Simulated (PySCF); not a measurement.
**C2H11N3Si3: density, localisation and related maps**

Input file:

```
{"job": {"kind": "nmr", "xc": "PBE0", "basis": "pcSseg-1"}, "charge": 0, "multiplicity": 1}
C      3.954654     0.619675    -0.360407
C      2.899724     0.190286    -0.744787
Si     1.266176    -0.472069    -1.317565
N      0.083298    -0.220124    -0.067602
Si     0.425226    -0.845481     1.517440
Si    -1.448774     0.566940    -0.399376
N     -2.607529    -0.697688    -0.577479
N     -2.095777     1.567653     0.844538
H      4.878550     0.996167    -0.024014
H      0.843730     0.258226    -2.514604
H      1.414098    -1.910094    -1.590626
H     -0.798941    -0.828520     2.317679
H      1.445893    -0.000186     2.149255
H      0.917356    -2.220264     1.392440
H     -1.229979     1.470567    -1.530469
H     -3.568297    -0.431065    -0.716371
H     -2.369311    -1.460444    -1.189584
H     -2.501987     1.099446     1.637981
H     -1.517913     2.326225     1.166091
```

Run with:

```sh
OMP_NUM_THREADS=1 python probes_run.py task.json out
```

Geometry: GFN2-xTB.

All numbers below come from PBE0/pcSseg-1, SCF density, gas phase, non-relativistic in PySCF.

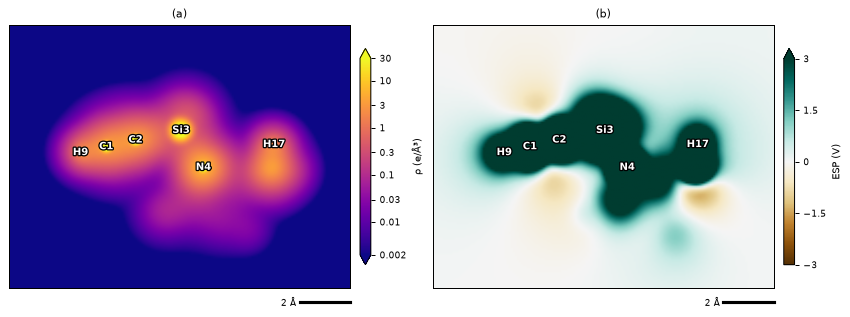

Figure 1. (a) total electron density; (b) molecular electrostatic potential on the plane of atoms C2, Si3 and N4.

What do the fields say about this system?

- Atoms in the plane: C, Si, N and H.
- C–C (1.20 Å): ρ is about 2.8 e/Å³ halfway.
- Si–N (1.74 Å): ρ at the midpoint is about 1 e/Å³.
- C–Si (1.85 Å): the density is about 0.92 e/Å³ at the midpoint.
- C–H (1.05 Å): ρ is about 2.1 e/Å³ halfway.
- In this plane, outside the dense part of the molecule, the potential is most negative (−1.3 V) near N7, which lies off the plane.

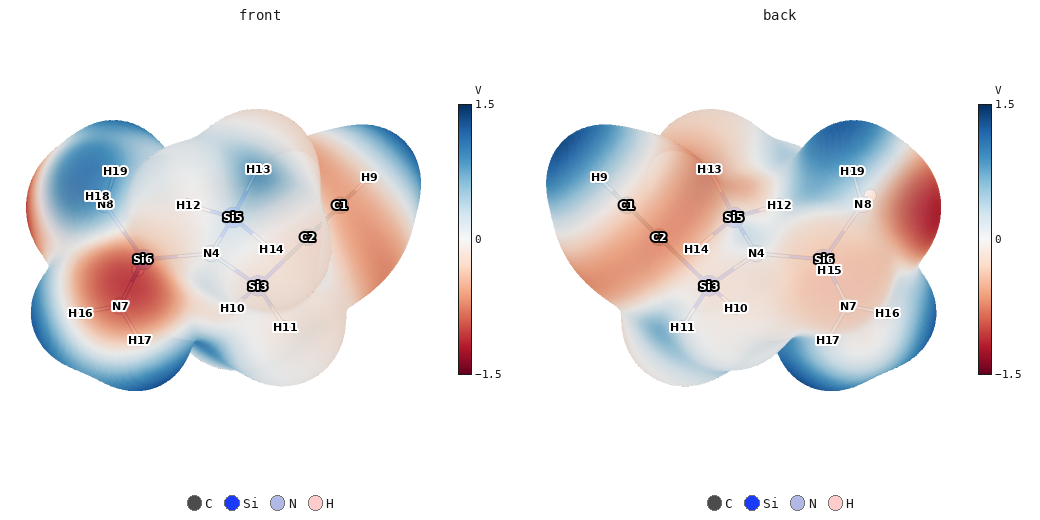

Figure 2. The electrostatic potential painted on the density surface at 0.001 e/bohr³, seen from the front and from behind; the colour scale runs from red (negative) to blue (positive).

Describe the electrostatic potential map.

The most negative region (about −1.2 V, or −28 kcal/mol for a unit charge) lies over N8, the most positive (about +1.3 V, or +30 kcal/mol for a unit charge) over H9 and H17. N8 is a likely acceptor of a hydrogen bond.

How polar is the molecule by this calculation?

Its dipole moment is 0.49 D.

Time and hardware: the PBE0/pcSseg-1 NMR shielding run behind this (19 atoms in its input) took 51 s on one thread of Arm Neoverse V1, with a peak memory of 0.94 GiB. The host was shared with other jobs.
